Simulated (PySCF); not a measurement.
# Run report: C₃H₇FGe, spin–spin coupling calculation

- system: C₃H₇FGe
- method: KT2/aug-pcSseg-1 indirect spin-spin coupling, non-relativistic, gas phase (PySCF 2.14.0)

The geometry comes from this level: GFN2-xTB. It belongs to a series of runs on one base structure; here: KT2/aug-pcSseg-1; guess atom. Figures and captions count atoms from 1; the log counts them from 0 in places.

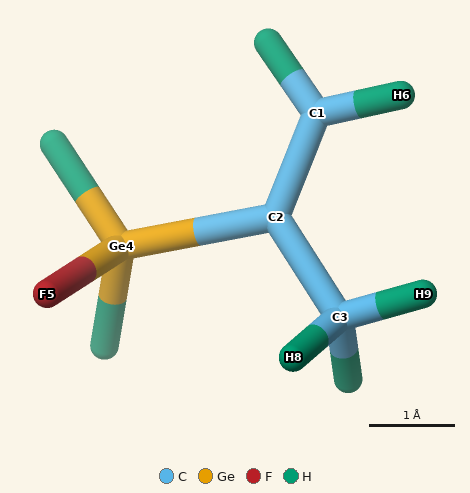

*The structure (stick view, seen at a tilt; atoms are numbered from 1 in the order of the input). Sticks mark near contacts.*

Bond lengths as drawn: C–C 1.32 to 1.49 Å, C–Ge 1.97 Å, C–H 1.08 to 1.09 Å, F–Ge 1.76 Å and Ge–H 1.51 Å.

Input
```
{"job": {"kind": "j", "xc": "KT2", "basis": "aug-pcSseg-1", "scf": {"guess": "atom"}}, "charge": 0, "multiplicity": 1}
C     -0.485860     1.554731    -0.385955
C     -0.254179     0.296075    -0.045845
C     -1.314543    -0.755763    -0.005521
Ge     1.567609    -0.302449     0.402443
F      2.007460    -1.452246    -0.852429
H     -1.472260     1.902885    -0.655221
H      0.303580     2.290442    -0.406858
H     -1.045431    -1.569390    -0.680208
H     -2.283675    -0.356695    -0.298194
H     -1.389156    -1.173753     0.999745
H      2.650217     0.739106     0.276055
H      1.717437    -1.173626     1.625962
```

The first line tells a small driver script what to run in PySCF; the rest is the geometry in Å.

Launch command:
```bash
OMP_NUM_THREADS=1 python <driver script> task.json out
```

The program's output
```
final grid: 95872 points
cycle   1  E = -2306.4757956352  dE =  1.112e+00  |g| = 1.533e+00  |ddm| = 8.795e+00
cycle   2  E = -2304.4218163847  dE =  2.054e+00  |g| = 3.134e+00  |ddm| = 8.611e+00
cycle   3  E = -2307.0311397497  dE = -2.609e+00  |g| = 3.591e-01  |ddm| = 7.346e+00
cycle   4  E = -2307.0426822787  dE = -1.154e-02  |g| = 3.100e-01  |ddm| = 1.035e+00
cycle   5  E = -2307.0581603599  dE = -1.548e-02  |g| = 8.516e-02  |ddm| = 5.632e-01
cycle   6  E = -2307.0600288345  dE = -1.868e-03  |g| = 2.542e-02  |ddm| = 1.983e-01
cycle   7  E = -2307.0601368952  dE = -1.081e-04  |g| = 8.276e-03  |ddm| = 4.703e-02
cycle   8  E = -2307.0601509113  dE = -1.402e-05  |g| = 4.754e-03  |ddm| = 2.536e-02
cycle   9  E = -2307.0601568501  dE = -5.939e-06  |g| = 6.407e-04  |ddm| = 1.042e-02
cycle  10  E = -2307.0601569316  dE = -8.153e-08  |g| = 3.174e-04  |ddm| = 2.513e-03
cycle  11  E = -2307.0601569559  dE = -2.431e-08  |g| = 1.057e-04  |ddm| = 9.719e-04
cycle  12  E = -2307.0601569578  dE = -1.924e-09  |g| = 1.170e-05  |ddm| = 2.386e-04
cycle  13  E = -2307.0601569579  dE = -2.410e-11  |g| = 5.289e-06  |ddm| = 5.091e-05
converged SCF energy = -2307.0601569579

Indirect spin-spin couplings (Hz)
  i      j    bonds     total        FC       PSO       DSO        SD
  0 C    1 C    1     86.014    94.201    -8.437     0.250         -
  0 C    2 C    2     -3.355    -2.922    -0.405    -0.027         -
  0 C    4 F    3      4.078     4.820     0.092    -0.361    -0.473
  0 C    5 H    1    160.703   159.574     0.420     0.709         -
  0 C    6 H    1    163.986   162.690     0.533     0.763         -
  0 C    7 H    3      8.486     8.601     0.222    -0.338         -
  0 C    8 H    3      6.786     7.066    -0.342     0.062         -
  0 C    9 H    3      8.242     8.358     0.228    -0.343         -
  0 C   10 H    3     -1.061    -0.950    -0.052    -0.058         -
  0 C   11 H    3      4.333     4.790     0.257    -0.715         -
  1 C    2 C    1     44.575    45.668    -1.374     0.281         -
  1 C    4 F    2      8.181     7.209    -0.552    -0.226     1.750
  1 C    5 H    2     -5.684    -4.068    -1.326    -0.290         -
  1 C    6 H    2     -4.419    -3.006    -1.202    -0.212         -
  1 C    7 H    2     -8.318    -8.436    -0.042     0.160         -
  1 C    8 H    2     -3.812    -3.675    -0.155     0.018         -
  1 C    9 H    2     -7.686    -7.800    -0.019     0.133         -
  1 C   10 H    2     12.040    12.830    -0.095    -0.694         -
  1 C   11 H    2     12.134    12.858    -0.025    -0.700         -
  2 C    4 F    3     -1.140    -1.034     0.085    -0.046    -0.145
  2 C    5 H    3      7.433     7.544    -0.129     0.018         -
  2 C    6 H    3     12.528    12.656     0.333    -0.461         -
  2 C    7 H    1    143.863   141.888     1.179     0.796         -
  2 C    8 H    1    139.474   137.594     1.140     0.740         -
  2 C    9 H    1    141.992   139.946     1.262     0.784         -
  2 C   10 H    3      3.888     4.415     0.259    -0.786         -
  2 C   11 H    3     -0.882    -0.812     0.043    -0.113         -
  4 F    5 H    4      1.484     1.735     0.856    -1.329     0.221
  4 F    6 H    4     -2.432    -0.834     0.327    -1.331    -0.594
  4 F    7 H    4     -0.888    -1.461    -0.602     1.226    -0.051
  4 F    8 H    4     -0.754    -0.503     0.832    -1.038    -0.045
  4 F    9 H    4     -1.118    -0.978     0.739    -0.751    -0.129
  4 F   10 H    2     28.943    30.337     1.938    -2.181    -1.150
  4 F   11 H    2     35.738    37.122     1.694    -1.880    -1.199
  5 H    6 H    2     -2.336    -2.481     3.281    -3.136         -
  5 H    7 H    4     -3.266    -3.219     1.016    -1.062         -
  5 H    8 H    4     -0.361    -0.675    -1.266     1.580         -
  5 H    9 H    4     -3.140    -3.090     1.018    -1.069         -
  5 H   10 H    4     -0.665    -0.272     0.979    -1.371         -
  5 H   11 H    4      3.484     4.512     1.086    -2.114         -
  6 H    7 H    4     -3.062    -2.844     1.440    -1.658         -
  6 H    8 H    4     -0.544    -0.364     1.390    -1.570         -
  6 H    9 H    4     -2.956    -2.745     1.452    -1.664         -
  6 H   10 H    4      0.619    -0.209    -0.937     1.765         -
  6 H   11 H    4     -0.579     1.283     0.849    -2.710         -
  7 H    8 H    2    -13.625   -13.778     2.511    -2.358         -
  7 H    9 H    2    -17.426   -17.754     2.388    -2.059         -
  7 H   10 H    4     -1.903     0.077     1.007    -2.988         -
  7 H   11 H    4     -0.504    -0.128     0.170    -0.545         -
  8 H    9 H    2    -13.498   -13.644     2.551    -2.405         -
  8 H   10 H    4      3.814     4.931     1.103    -2.220         -
  8 H   11 H    4     -1.001    -0.519     0.998    -1.480         -
  9 H   10 H    4     -1.605     0.366     0.982    -2.952         -
 10 H   11 H    2     21.059    25.048     1.254    -5.243         -
```

Results in brief

- outcome: converged
- total energy: −2307.060157 hartree
- HOMO: −6.86 eV
- LUMO: −1.74 eV
- dipole moment: 2.56 D
- hardware: 1 CPU thread, shared host
- wall time: 81 s
- peak memory: 0.88 GiB

Notes

Settings chosen away from the usual ones: KT2/aug-pcSseg-1; guess atom. Spin–orbit coupling is left out, which matters for the heavy atoms.
